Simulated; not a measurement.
# Mo/GaN/TaN: conductance against the thickness of the layer, part 3 of 10

Aim: the conductance of Mo/GaN/TaN junctions as the barrier thickens. The lower electrode is Mo bcc(001), the upper one TaN rock salt(001); the barrier is GaN zinc blende(001) (Ga and Ga faces). In the first transport cell, after relaxation, the nearest pair of electrode and barrier is Mo–Ga at 2.81 Å, at a slant, at the lower face and Ta–Ga at 2.73 Å, at a slant, at the upper one. All share a net of side 3.217 Å, which strains the lower electrode by +2.1 %, the upper one by +2.9 % and the barrier by +0.0 %, against typed lattice constants near PBE's. The first steps treat the bulk electrodes alone.

PBE DFT, plane waves, PAW files (the session's first sound run).

So far: The starting structure; Layer spacing of the electrode, 2 atoms, electrode Mo bcc(001); The strained electrode, 4 atoms, electrode TaN rock salt(001).

### Step 4. Relaxation

System of this step: Mo/GaN/TaN. The cell holds 21 atoms: 4 Mo, 5 Ga, 8 N and 4 Ta. Cell: a = 3.217 Å, b = 3.217 Å, c = 41.297 Å, α = 90.0°, β = 90.0°, γ = 90.0°. Vacuum lies along c.

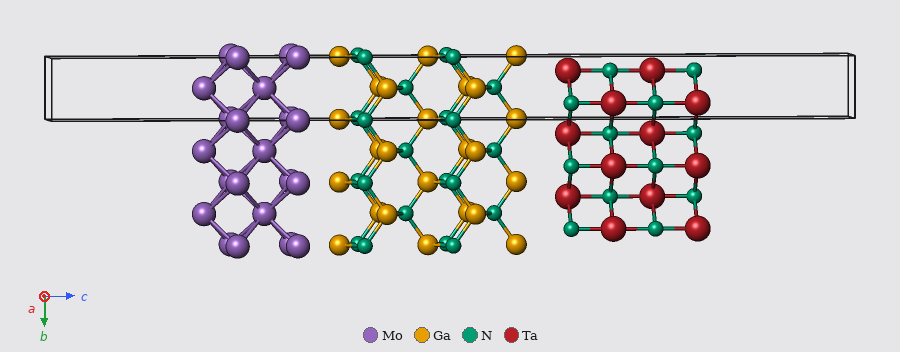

The cell of this step (molybdenum purple, gallium orange, nitrogen teal, tantalum red). 1×3×1 cells are drawn. Some periodic images of atoms are drawn too.

Tunnelling depends exponentially on distance, so the interfaces are relaxed first. A short slab in vacuum serves: only the barrier and the layers next to it are taken over, and later cells can add or drop layers in the barrier's middle. The dipole correction removes the field that unlike faces would set up across the vacuum.

Input file input.yaml:

```yaml
crystal:
  lattice:
    - [3.217, 0.0, 0.0]
    - [0.0, 3.217, 0.0]
    - [0.0, 0.0, 41.2969889817]
  atoms:
    - { symbol: Mo, position: [0.5, 0.5, 0.1937187237] }
    - { symbol: Mo, position: [0.0, 0.0, 0.2312892595] }
    - { symbol: Mo, position: [0.5, 0.5, 0.2688597952] }
    - { symbol: Mo, position: [0.0, 0.0, 0.3064303309] }
    - { symbol: Ga, position: [0.5, 0.0, 0.3622234871] }
    - { symbol: "N", position: [0.0, 0.0, 0.3897698808] }
    - { symbol: Ga, position: [0.0, 0.5, 0.4173162746] }
    - { symbol: "N", position: [0.5, 0.5, 0.4448626683] }
    - { symbol: Ga, position: [0.5, 0.0, 0.4724090621] }
    - { symbol: "N", position: [0.0, 0.0, 0.4999554559] }
    - { symbol: Ga, position: [0.0, 0.5, 0.5275018496] }
    - { symbol: "N", position: [0.5, 0.5, 0.5550482434] }
    - { symbol: Ga, position: [0.5, 0.0, 0.5825946372] }
    - { symbol: "N", position: [0.75, 0.75, 0.6490301333] }
    - { symbol: Ta, position: [0.25, 0.25, 0.6490301333] }
    - { symbol: "N", position: [0.25, 0.25, 0.7014471809] }
    - { symbol: Ta, position: [0.75, 0.75, 0.7014471809] }
    - { symbol: "N", position: [0.75, 0.75, 0.7538642286] }
    - { symbol: Ta, position: [0.25, 0.25, 0.7538642286] }
    - { symbol: "N", position: [0.25, 0.25, 0.8062812763] }
    - { symbol: Ta, position: [0.75, 0.75, 0.8062812763] }
kpoints:
  mp_grid: { grid: [8, 8, 1] }
scf:
  occupations: { method: fermi_dirac, width: 0.1 }
  max_iter: 150
hamiltonian:
  xc: pbe
efield:
  axis: 3
  dipole_correction: true
relax:
  f_tol: 0.04
  max_steps: 60
output:
  forces: true
```

Command:

```bash
dft run input.yaml --threads 8 --pin off --max-ram 24576MiB --backend cpu --events-out ev --progress --plain --runs-dir out
```

Numbers of over 12 decimals in the logs are rounded to 6 here.

Output:

```text
[...]
Crystal: 21 atoms, lattice volume = 427.386 Å³
Basis set: ecut = 420 eV, 8363 PW (Γ), exchange–correlation on 48×48×576 points (8 copies of the dense FFT grid, shifted against one another)
Bands: 128, of which v1, the nominal top of the filled ones, is band 107 counted from 1 (106 counted from 0)
Symmetry: 1 space group operations
[...]
k-points: 34 of 64 (time reversal used)
[...]
SCF iter   1: F=—  HF=-81544.082194 eV  |F-HF|=—  |Δ(HF+E_count)|=         —  Δρ=1.32e-2  dr2=7.07e1  ethr=1.77e-3  p=0.005 e·Å  D=1.96e-3 V/Å  ΔV_dip=-0.08 eV  dr2_dipole=9.68e1  V_vac-E_F(+/−)=3.73/3.81 eV  ⟨swp⟩=7.7  Hψ=19525  notcnv=0
efield: sawtooth ramp at fractional position 0.9500 (placed from the atoms, in the widest stretch of the axis that holds none; the zero of the levels goes with the place), width 0.1000; the density the first Hamiltonian is built on has a dipole p = 0.005 e·Å; the dipole correction subtracts the counter field D = 1.96e-3 V/Å, which shifts the + side's vacuum level by -0.08 eV against the − side's; the planar-averaged density in the ramp window peaks in size at 1.4e-4 e/Å³
[...]
SCF iter   2: F=—  HF=-81543.852787 eV  |F-HF|=—  |Δ(HF+E_count)|=   2.29e-1  Δρ=9.34e-3  dr2=1.26e1  ethr=1.77e-3  p=0.039 e·Å  D=1.63e-2 V/Å  ΔV_dip=-0.67 eV  dr2_dipole=1.94e1  V_vac-E_F(+/−)=3.16/3.83 eV  ⟨swp⟩=2.1  Hψ=5632  notcnv=0  defer=2
[...]
SCF iter   7: F=-81543.778484 eV  HF=-81543.778550 eV  |F-HF|=6.61e-5  |Δ(HF+E_count)|=   6.85e-6  Δρ=3.42e-5  dr2=3.15e-5  ethr=1.88e-8  p=0.029 e·Å  D=1.23e-2 V/Å  ΔV_dip=-0.51 eV  dr2_dipole=3.77e-5  V_vac-E_F(+/−)=3.31/3.82 eV  ⟨swp⟩=3.4  Hψ=16717  notcnv=0
WARN: efield: at this solve's end the planar-averaged density reaches 3.61e-5 e/Å³ inside the ramp window [0.9258, 0.0742] (bound 1e-5 e/Å³); the window's nearer edge stands 4.94 Å from this solve's nearest atom along the axis. Its work functions, free energy, forces, stress, dipole, levels and responses can be off, and this figure does not tell by how much. A short vacuum, a low `basis.ecutwfc` or `basis.ecutrho_ratio` and negative occupations (`scf.occupations.method`) can put density there. See the manual's quickstart, § The vacuum guard
SCF 1 converged in 7 iterations: F = -81543.778484 eV  dr2 = 3.15e-5
[...]
relax step   1: F+E_penalty+E_count = -81543.77848372 eV  Δ(F+E_penalty+E_count) = +0.000e0 eV  max|allowed force component| = 2.200e0 eV/Å  Δτ_max = 0.0000 Å  (7 SCF iters, dr2 threshold 4.00e-5 eV, accepted)
[...]
SCF iter   1: F=—  HF=-81544.646473 eV  |F-HF|=—  |Δ(HF+E_count)|=         —  Δρ=1.07e-2  dr2=2.36e0  ethr=1.08e-3  p=0.029 e·Å  D=1.23e-2 V/Å  ΔV_dip=-0.51 eV  dr2_dipole=1.66e0  V_vac-E_F(+/−)=3.37/3.88 eV  ⟨swp⟩=1.1  Hψ=15715  notcnv=0
efield: sawtooth ramp at fractional position 0.9500 (handed on by an earlier solve), width 0.1000; the density the first Hamiltonian is built on has a dipole p = 0.029 e·Å; the dipole correction subtracts the counter field D = 1.23e-2 V/Å, which shifts the + side's vacuum level by -0.51 eV against the − side's; the planar-averaged density in the ramp window peaks in size at 3.3e-5 e/Å³
[...]
SCF iter   2: F=—  HF=-81544.610335 eV  |F-HF|=—  |Δ(HF+E_count)|=   3.61e-2  Δρ=4.58e-3  dr2=2.58e-1  ethr=1.08e-3  p=0.046 e·Å  D=1.93e-2 V/Å  ΔV_dip=-0.80 eV  dr2_dipole=5.83e-2  V_vac-E_F(+/−)=3.00/3.79 eV  ⟨swp⟩=2.5  Hψ=5840  notcnv=0
[...]
SCF iter   7: F=-81544.585931 eV  HF=-81544.585934 eV  |F-HF|=2.88e-6  |Δ(HF+E_count)|=   2.35e-7  Δρ=3.51e-5  dr2=8.77e-6  ethr=4.69e-8  p=0.053 e·Å  D=2.24e-2 V/Å  ΔV_dip=-0.93 eV  dr2_dipole=1.27e-7  V_vac-E_F(+/−)=2.93/3.85 eV  ⟨swp⟩=3.0  Hψ=16394  notcnv=0
[...]
SCF 2 converged in 7 iterations: F = -81544.585931 eV  dr2 = 8.77e-6
[...]
relax step   2: F+E_penalty+E_count = -81544.58593091 eV  Δ(F+E_penalty+E_count) = -8.074e-1 eV  max|allowed force component| = 9.782e-1 eV/Å  Δτ_max = 0.1948 Å  (7 SCF iters, dr2 threshold 1.00e-4 eV, accepted)
SCF iter   1: F=—  HF=-81545.112201 eV  |F-HF|=—  |Δ(HF+E_count)|=         —  Δρ=1.61e-2  dr2=8.81e0  ethr=3.10e-3  p=0.053 e·Å  D=2.24e-2 V/Å  ΔV_dip=-0.93 eV  dr2_dipole=8.46e0  V_vac-E_F(+/−)=2.94/3.86 eV  ⟨swp⟩=5.7  Hψ=12093  notcnv=0
[...]
SCF iter   7: F=-81544.895844 eV  HF=-81544.895850 eV  |F-HF|=5.58e-6  |Δ(HF+E_count)|=   2.53e-6  Δρ=3.77e-5  dr2=1.19e-5  ethr=2.81e-8  p=0.036 e·Å  D=1.53e-2 V/Å  ΔV_dip=-0.63 eV  dr2_dipole=4.71e-7  V_vac-E_F(+/−)=3.17/3.80 eV  ⟨swp⟩=5.0  Hψ=15077  notcnv=0
SCF 3 converged in 7 iterations: F = -81544.895844 eV  dr2 = 1.19e-5
relax step   3: F+E_penalty+E_count = -81544.89584441 eV  Δ(F+E_penalty+E_count) = -3.099e-1 eV  max|allowed force component| = 5.949e-1 eV/Å  Δτ_max = 0.1946 Å  (7 SCF iters, dr2 threshold 5.98e-5 eV, accepted)
[... from here on, the SCF cycles and remarks between the steps are left out ...]
relax step   4: F+E_penalty+E_count = -81545.03981931 eV  Δ(F+E_penalty+E_count) = -1.440e-1 eV  max|allowed force component| = 2.913e-1 eV/Å  Δτ_max = 0.2000 Å  (7 SCF iters, dr2 threshold 7.00e-5 eV, accepted)
relax step   5: F+E_penalty+E_count = -81545.16113915 eV  Δ(F+E_penalty+E_count) = -1.213e-1 eV  max|allowed force component| = 2.519e-1 eV/Å  Δτ_max = 0.1950 Å  (7 SCF iters, dr2 threshold 2.04e-5 eV, accepted)
relax step   6: F+E_penalty+E_count = -81545.29381063 eV  Δ(F+E_penalty+E_count) = -1.327e-1 eV  max|allowed force component| = 2.786e-1 eV/Å  Δτ_max = 0.1949 Å  (7 SCF iters, dr2 threshold 1.52e-5 eV, accepted)
relax step   7: F+E_penalty+E_count = -81545.46124970 eV  Δ(F+E_penalty+E_count) = -1.674e-1 eV  max|allowed force component| = 3.263e-1 eV/Å  Δτ_max = 0.2000 Å  (7 SCF iters, dr2 threshold 5.80e-5 eV, accepted)
relax step   8: F+E_penalty+E_count = -81545.59841344 eV  Δ(F+E_penalty+E_count) = -1.372e-1 eV  max|allowed force component| = 1.974e-1 eV/Å  Δτ_max = 0.1949 Å  (7 SCF iters, dr2 threshold 1.00e-4 eV, accepted)
relax step   9: F+E_penalty+E_count = -81545.65063799 eV  Δ(F+E_penalty+E_count) = -5.222e-2 eV  max|allowed force component| = 1.995e-1 eV/Å  Δτ_max = 0.1946 Å  (8 SCF iters, dr2 threshold 1.43e-5 eV, accepted)
relax step  10: F+E_penalty+E_count = -81545.67138787 eV  Δ(F+E_penalty+E_count) = -2.075e-2 eV  max|allowed force component| = 1.401e-1 eV/Å  Δτ_max = 0.0938 Å  (6 SCF iters, dr2 threshold 1.46e-5 eV, accepted)
relax step  11: F+E_penalty+E_count = -81545.67770795 eV  Δ(F+E_penalty+E_count) = -6.320e-3 eV  max|allowed force component| = 6.944e-2 eV/Å  Δτ_max = 0.0660 Å  (6 SCF iters, dr2 threshold 9.69e-6 eV, accepted)
relax step  12: F+E_penalty+E_count = -81545.67972277 eV  Δ(F+E_penalty+E_count) = -2.015e-3 eV  max|allowed force component| = 5.829e-2 eV/Å  Δτ_max = 0.0334 Å  (7 SCF iters, accepted)
SCF iter   1: F=—  HF=-81545.681214 eV  |F-HF|=—  |Δ(HF+E_count)|=         —  Δρ=1.32e-3  dr2=2.51e-2  ethr=5.56e-5  p=0.043 e·Å  D=1.80e-2 V/Å  ΔV_dip=-0.74 eV  dr2_dipole=2.01e-2  V_vac-E_F(+/−)=3.07/3.82 eV  ⟨swp⟩=3.0  Hψ=9124  notcnv=0  defer=32
[...]
SCF iter   7: F=-81545.680426 eV  HF=-81545.680426 eV  |F-HF|=1.75e-8  |Δ(HF+E_count)|=   2.27e-7  Δρ=2.14e-6  dr2=3.09e-8  ethr=4.69e-11  p=0.042 e·Å  D=1.79e-2 V/Å  ΔV_dip=-0.74 eV  dr2_dipole=5.05e-11  V_vac-E_F(+/−)=3.08/3.81 eV  ⟨swp⟩=5.5  Hψ=16459  notcnv=0
SCF 13 converged in 7 iterations: F = -81545.680426 eV  dr2 = 3.09e-8
relax step  13: F+E_penalty+E_count = -81545.68042562 eV  Δ(F+E_penalty+E_count) = -7.029e-4 eV  max|allowed force component| = 1.986e-2 eV/Å  Δτ_max = 0.0193 Å  (7 SCF iters, accepted)
SCF converged after 7 iterations
Free energy (F): -81545.680426 eV
[...]
Internal energy: -81545.444670 eV  (E = F + TS)
E sigma→0 (E₀):  -81545.562548 eV
Entropy (-TS):   -0.235755 eV (-11.226 meV/atom)
Fermi energy:    8.706060 eV
Dipole field:    D = 0.017852 V/Å  (p = 0.042164 e·Å, saw-weighted, corrected)
Work function:   Φ+ = 3.0751 eV   Φ− = 3.8124 eV
Levels:          The Fermi level and band energies are counted from a zero that moves with the ramp; work functions are not
[...]
--- Forces (eV/Å), atoms counted from 1 ---
  atom   1  Mo     0.00044925    -0.00092313    -0.00006110
  atom   2  Mo     0.00085236    -0.00137538     0.00015723
  atom   3  Mo     0.00032078    -0.00066539     0.00021775
  atom   4  Mo     0.00105618    -0.00070472    -0.00042293
  atom   5  Ga    -0.00025471    -0.00057501     0.00110848
  atom   6  N      0.00157134    -0.00030800    -0.00371250
  atom   7  Ga     0.00009034    -0.00046859     0.00555655
  atom   8  N     -0.00052693    -0.00014965    -0.00547601
  atom   9  Ga     0.00080498    -0.00051463     0.00243724
  atom  10  N      0.00079599    -0.00114900     0.00251891
  atom  11  Ga     0.00145775     0.00031154    -0.00550369
  atom  12  N      0.00026798    -0.00180620     0.00145249
  atom  13  Ga     0.00246254     0.00153585     0.00526127
  atom  14  N      0.00192981    -0.01127225    -0.00009904
  atom  15  Ta    -0.00848686     0.01329506    -0.00027496
  atom  16  N      0.00456946    -0.00528358    -0.01985866
  atom  17  Ta    -0.00321036     0.00409827    -0.00073789
  atom  18  N     -0.00731807     0.00724158     0.01550473
  atom  19  Ta     0.00138565     0.00033266    -0.00932954
  atom  20  N      0.00008775    -0.00150327     0.00705377
  atom  21  Ta     0.00174059    -0.00017762     0.00422553
  max |Σ_I F_I| component: 6.15e-5 eV/Å
--- Relaxed structure (13 steps of the walk, 13 accepted, 0 SCFs on fresh bases) ---
  F+E_penalty+E_count = -81545.68042562 eV   max|allowed force component| = 1.986e-2 eV/Å
  atoms:
    - { symbol: Mo, position: [0.531254, 0.178990, 0.211842] }
    - { symbol: Mo, position: [0.031303, -0.321165, 0.243520] }
    - { symbol: Mo, position: [0.531455, 0.178572, 0.284164] }
    - { symbol: Mo, position: [0.031543, -0.321674, 0.317463] }
    - { symbol: Ga, position: [0.531882, 0.177958, 0.357599] }
    - { symbol: N, position: [0.031997, 0.177315, 0.387162] }
    - { symbol: Ga, position: [0.032268, 0.677268, 0.414594] }
    - { symbol: N, position: [0.532362, 0.676924, 0.442269] }
    - { symbol: Ga, position: [0.532276, 0.176846, 0.469722] }
    - { symbol: N, position: [0.032612, 0.176506, 0.497332] }
    - { symbol: Ga, position: [0.029062, 0.676366, 0.524773] }
    - { symbol: N, position: [0.534189, 0.675824, 0.552540] }
    - { symbol: Ga, position: [0.460259, 0.175053, 0.580661] }
    - { symbol: N, position: [0.738915, 0.686173, 0.643148] }
    - { symbol: Ta, position: [0.236605, 0.185157, 0.644414] }
    - { symbol: N, position: [0.178183, 0.238892, 0.699234] }
    - { symbol: Ta, position: [0.675579, 0.741408, 0.694897] }
    - { symbol: N, position: [0.740778, 0.679121, 0.748980] }
    - { symbol: Ta, position: [0.235797, 0.183434, 0.751985] }
    - { symbol: N, position: [0.181219, 0.235703, 0.807442] }
    - { symbol: Ta, position: [0.670464, 0.745328, 0.799483] }
```

Run time: 6.4 min. Hardware: 8 threads of Arm Neoverse V1, shared host; peak memory 3.1 GiB; 50 min of CPU time.

This run has no spin polarisation although its electron count is odd.

Step by step:

| step | energy less that of the first step (eV) | largest force component (eV/Å) |
| --- | --- | --- |
| 1 | 0.0000 | 2.1997 |
| 2 | -0.8074 | 0.9782 |
| 3 | -1.1174 | 0.5949 |
| 4 | -1.2613 | 0.2913 |
| 5 | -1.3827 | 0.2519 |
| 6 | -1.5153 | 0.2786 |
| 7 | -1.6828 | 0.3263 |
| 8 | -1.8199 | 0.1974 |
| 9 | -1.8722 | 0.1995 |
| 10 | -1.8929 | 0.1401 |
| 11 | -1.8992 | 0.0694 |
| 12 | -1.9012 | 0.0583 |
| 13 | -1.9019 | 0.0199 |

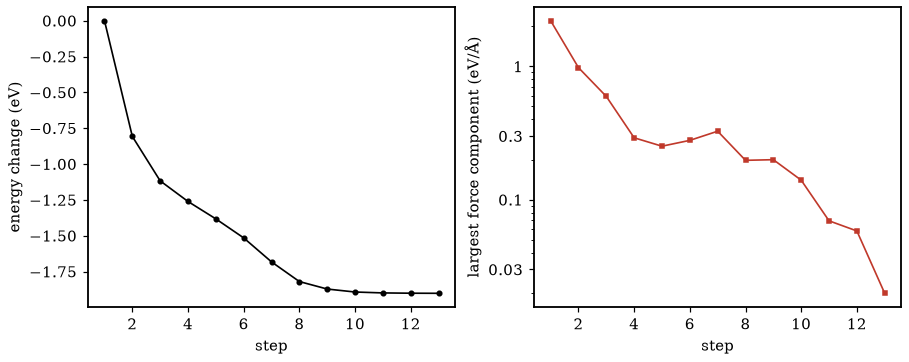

Energy and largest force along the relaxation.

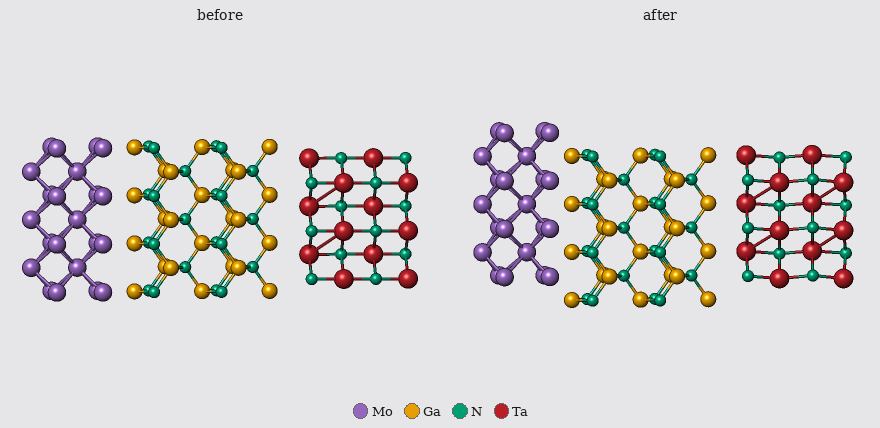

The structure before and after the relaxation, drawn at the same scale.

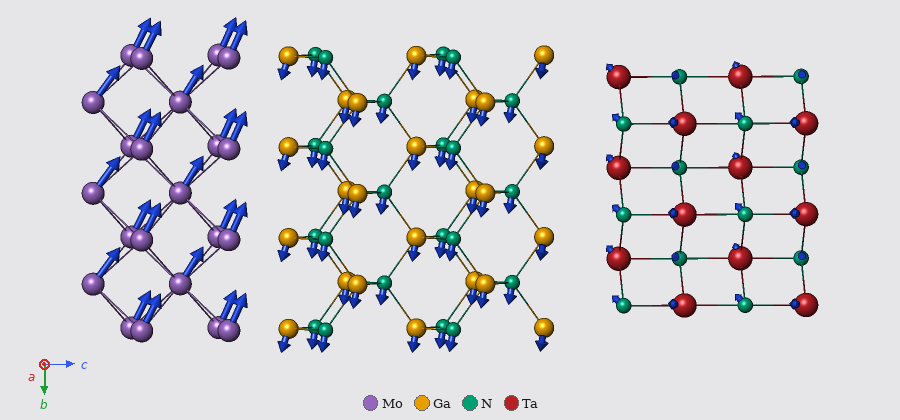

Displacements in the relaxation, scaled; the longest in the cell stands for 1.28 Å. 1×3×1 cells are drawn. Some periodic images of atoms are drawn too.

The atoms that moved most (Å):

| atom | dx | dy | dz | length |
| --- | --- | --- | --- | --- |
| Mo1 | 0.101 | -1.033 | 0.748 | 1.279 |
| Mo3 | 0.101 | -1.034 | 0.632 | 1.216 |
| Mo2 | 0.101 | -1.033 | 0.505 | 1.154 |
| Mo4 | 0.101 | -1.035 | 0.456 | 1.135 |
| Ga5 | 0.103 | 0.572 | -0.191 | 0.612 |
| Ga7 | 0.104 | 0.570 | -0.112 | 0.590 |
| N6 | 0.103 | 0.570 | -0.108 | 0.590 |
| Ga9 | 0.104 | 0.569 | -0.111 | 0.589 |

Numbers from this step:

```yaml
free_energy: -81545.6804 eV
fermi_energy: 8.706 eV
```

The largest force component on a free atom ends at 0.020 eV/Å. At one or more of this run's solves the program warned of density in the dipole ramp over its bound, where dipole, forces and levels can be off.

(Continued in part 4 of 10.)

[Logs are printed without paths, hosts, clocks, repeated set-up lines and the standing remarks that a program may print on its own settings, such as how far it seeks lower states.]

[Hosts, paths, dates, database ids (printed as entryN), source tags and the programs' standing remarks are cut or masked in the printed files.]
